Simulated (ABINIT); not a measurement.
# Atomic motion in the optical modes of SnO₂

SnO₂ in the trigonal space group P3̄m1. The arrows show how the atoms move in two of the vibrations at the zone centre; half a period later all arrows turn round. Modes computed with LDA in ABINIT (a plane-wave cutoff of 980 eV and 9 × 9 × 6 k-points), at the computed lattice constants.

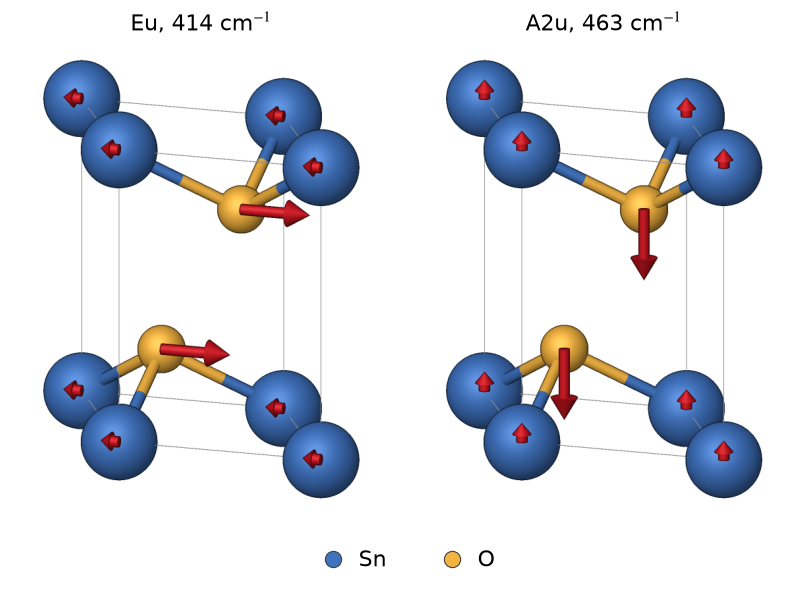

- The Eu mode at 414 cm⁻¹ is twofold, so the motion can also point elsewhere; in it O has 79 % of the kinetic energy.
- The A2u mode at 463 cm⁻¹: O has 79 % of the kinetic energy.

The structure was drawn up for calculations; no measured crystal of this kind stands behind it.

Wall times in the study that this comes from, which may hold more runs than are used here (ABINIT, LDA, SnO2, 3 atoms, k-mesh 9×9×6, cutoff 36 Ha), on shared hosts:

| run | hardware | wall time |
| --- | --- | --- |
| single point | 4 MPI ranks of Intel Xeon Platinum 8375C at 2.90GHz (Ice Lake) | 47 s |
| zone-centre linear response | 4 MPI ranks of Intel Xeon Platinum 8375C at 2.90GHz (Ice Lake) | 20 min |
| zone-centre analysis | 1 thread of Intel Xeon Platinum 8375C at 2.90GHz (Ice Lake) | 0.62 s |

Each time is that of one step. Some steps read the files of earlier runs, which need not all be listed here.
